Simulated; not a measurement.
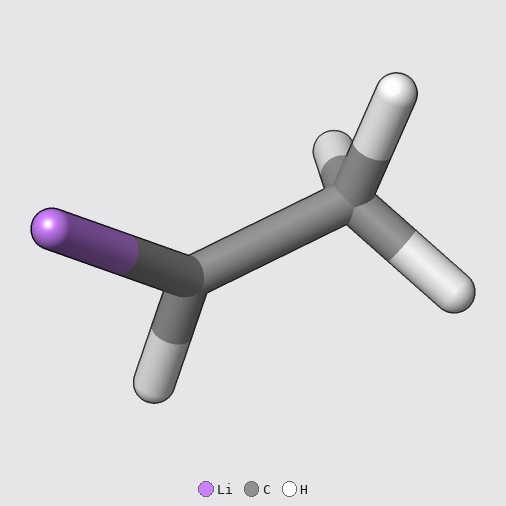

Charge 0, doublet. Computed geometry: PBE0-D4/def2-TZVP optimisation. No frequency run is at hand to confirm it as a minimum. Properties computed with UKS B3LYP-D4/def2-TZVPP.

Computed properties:

The species is C2H4Li.
- ⟨S²⟩ of the determinant: 0.754
- dispersion correction: −12.8 kJ/mol

The B3LYP-D4/def2-TZVPP run behind this (7 atoms in its input) took 1.9 s of wall time on 2 threads of Arm Neoverse V2. The host was shared with other jobs. The program was a development build.
